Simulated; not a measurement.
# Energy of KH along an even scaling of the cell

System: KH (2 atoms in the cell).
Method: DFT PBE, scalar-relativistic, plane waves, PAW, no spin polarisation.

The 6 runs differ only in the geometry, by an even scaling of the cell at fixed fractional positions. The structure was made by a generator, so it may or may not be a known phase.

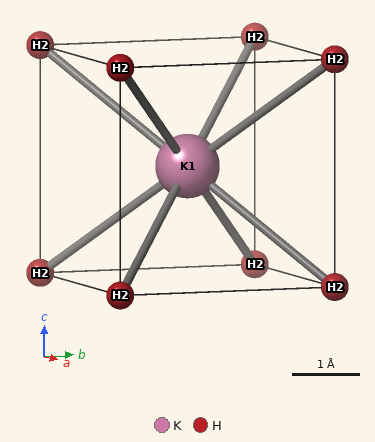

Figure 1. The structure of run 4 (ball-and-stick view of the cell of the calculation, seen slightly off an axis; atoms are numbered from 1 in the order of the input). An atom can appear more than once, as a periodic image.

**Input of run 4**
```yaml
crystal:
  lattice:
    - [3.4457866204, 0.0, 0.0]
    - [0.0, 3.4457866204, 0.0]
    - [0.0, 0.0, 3.4457866204]
  atoms:
    - { symbol: K, position: [0.5, 0.5, 0.5] }
    - { symbol: H, position: [0.0, 0.0, 0.0] }
basis:
  ecutwfc: 420
kpoints:
  mp_grid: { grid: [8, 8, 8] }
hamiltonian:
  xc: pbe
scf:
  occupations: { method: gaussian, width: 0.02 }
output:
  forces: true
  stress: true
  eigenvalues: true
```

Command:
```bash
dft run input.yaml --threads 1 --pin off --max-ram 2560MiB --backend cpu --events-out ev --progress --plain --runs-dir out
```

Lattice vectors (Å) and fractional positions of run 4:
```
   3.445787    0.000000    0.000000
   0.000000    3.445787    0.000000
   0.000000    0.000000    3.445787
K   0.500000  0.500000  0.500000
H   0.000000  0.000000  0.000000
```

Run 5 differs from it as follows:
```diff
-    - [3.4457866204, 0.0, 0.0]
-    - [0.0, 3.4457866204, 0.0]
-    - [0.0, 0.0, 3.4457866204]
+    - [3.4789212167, 0.0, 0.0]
+    - [0.0, 3.4789212167, 0.0]
+    - [0.0, 0.0, 3.4789212167]
```

**Results, with one run withheld**

| run | volume per atom (Å³) | free energy per atom, from the lowest run given (meV) | pressure (GPa) | gap on the mesh (eV) |
| --- | --- | --- | --- | --- |
| 1 | 17.478 | 15.80 | 2.50 | 2.36 |
| 2 | 18.073 | 7.98 | 1.72 | 2.31 |
| 3 | 19.265 | 0.00 | 0.48 | 2.24 |
| 4 | 20.457 | 0.00 | −0.44 | 2.17 |
| 5 | 21.053 | ? | ? | ? |
| 6 | 21.847 | 7.43 | −1.23 | 2.10 |

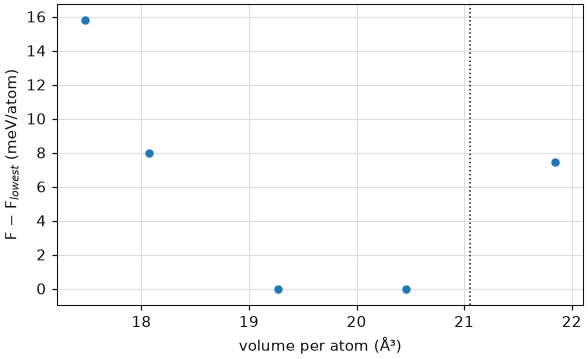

Figure 2. Free energy per atom of the runs given; the dotted line marks run 5.

Fit the runs given and predict run 5.

A cubic polynomial in V^(−2/3) (the Birch–Murnaghan form), fitted to the 5 runs given, misses them by at most 0.01 meV per atom. With x = V^(−2/3) − 0.13890 Å⁻², it reads F = −0.15538 + 568.96 x + 1.1485e+05 x² − 47387 x³ (meV per atom). At run 5 it gives 2.35 meV per atom, and the run itself gives 2.34. The slope of the fit gives a pressure −dF/dV of −0.81 GPa there, and the run prints −0.81 GPa. The fit has its minimum at 19.845 Å³ per atom, where V d²F/dV² gives 15.4 GPa: the bulk modulus at this level, since symmetry fixes the shape and the positions. The gap on the mesh goes, without turning, from 2.36 eV in run 1 to 2.10 eV in run 6; run 5 has 2.14 eV. These are gaps of this functional on this mesh, which can miss the band edges; they aren't the measured gap.

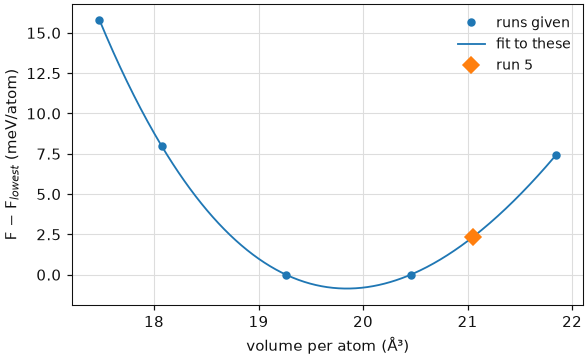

Figure 3. The fit and the withheld run.

**Output, shortened to warnings, some set-up lines, iterations and results (run 5)**
```
Basis set: ecut = 420 eV, 799 PW (Γ), exchange–correlation on 48×48×48 points (8 copies of the dense FFT grid, shifted against one another)
Symmetry: 48 space group operations
k-points: 35 of 512
Initial density: superposition of atomic densities (neutral atoms: chi_scale 0, normalization atom), corrected by the library's trained network
[...]
SCF iter   1: F=—  HF=-1553.894278 eV  |F-HF|=—  |Δ(HF+E_count)|=         —  Δρ=4.11e-4  dr2=4.86e-5  ethr=1.77e-3  ⟨swp⟩=6.1  Hψ=2450  notcnv=0
SCF iter   2: F=—  HF=-1553.894208 eV  |F-HF|=—  |Δ(HF+E_count)|=   7.04e-5  Δρ=2.38e-4  dr2=1.54e-5  ethr=4.86e-7  ⟨swp⟩=2.0  Hψ=796  notcnv=0
SCF iter   3: F=—  HF=-1553.894247 eV  |F-HF|=—  |Δ(HF+E_count)|=   3.86e-5  Δρ=6.87e-5  dr2=1.27e-6  ethr=1.54e-7  ⟨swp⟩=3.0  Hψ=486  notcnv=0
SCF iter   4: F=—  HF=-1553.894251 eV  |F-HF|=—  |Δ(HF+E_count)|=   4.49e-6  Δρ=2.43e-5  dr2=2.11e-7  ethr=1.27e-8  ⟨swp⟩=2.1  Hψ=356  notcnv=0
SCF iter   5: F=-1553.894251 eV  HF=-1553.894251 eV  |F-HF|=6.11e-9  |Δ(HF+E_count)|=   4.06e-7  Δρ=6.38e-6  dr2=1.93e-8  ethr=2.11e-9  ⟨swp⟩=3.0  Hψ=457  notcnv=0
SCF iter   6: F=-1553.894251 eV  HF=-1553.894251 eV  |F-HF|=1.93e-10  |Δ(HF+E_count)|=   2.11e-9  Δρ=1.31e-6  dr2=8.28e-10  ethr=1.93e-10  ⟨swp⟩=2.0  Hψ=966  notcnv=0
SCF 1 converged in 6 iterations: F = -1553.894251 eV  dr2 = 8.28e-10
SCF converged after 6 iterations
Free energy (F): -1553.894251 eV
Harris-Foulkes:  -1553.894251 eV  (|F-HF|=1.93e-10)
Internal energy: -1553.894251 eV  (E = F + TS)
E sigma→0 (E₀):  -1553.894251 eV
Fermi energy:    4.196339 eV
--- Per-component energies (eV) ---
  E_band       = -116.985937
  E_kinetic    = 266.655213
  E_local      = -601.784577  (includes V_loc(G=0)·N_el)
  E_nonlocal   = 13.888468
  E_hartree    = 204.949949
  E_xc         = -144.011665
  E_vxc        = -176.300200  (∫ρ·V_xc dr)
  E_paw        = -782.217245  (= ΣΔE_a)
  E_vpaw       = -29.343391  (= ΣTr[D̂ρ^β])
  E_aug_tail   = -0.001063  (compensation charges beyond the density's cutoff)
  E_ewald      = -511.373332
  E_smearing   = -0.000000  (= −TS)
  E_closure    = 0.000000  (closes the sum)
  Σ components = -1553.894251   (vs F -1553.894251, Δ=0.00e0)
--- Forces (eV/Å), atoms counted from 1 ---
  atom   1  K      0.00000000    -0.00000000     0.00000000
  atom   2  H     -0.00000000    -0.00000000     0.00000000
  max |Σ_I F_I| component: 9.27e-30 eV/Å
--- Stress (GPa, compression-positive) ---
       -0.810051       0.000000       0.000000
        0.000000      -0.810051       0.000000
        0.000000       0.000000      -0.810051
  P = ⅓ Tr σ = -0.8101 GPa (-8.101 kbar)
```

Run times: 6 timed runs behind this (PBE single point; inputs of 2 atoms) needed 0.5 to 0.59 s of wall time each (median 0.54 s), on one thread of Intel Xeon Platinum 8581C (Emerald Rapids). The hosts were shared with other jobs. The program was a development build.
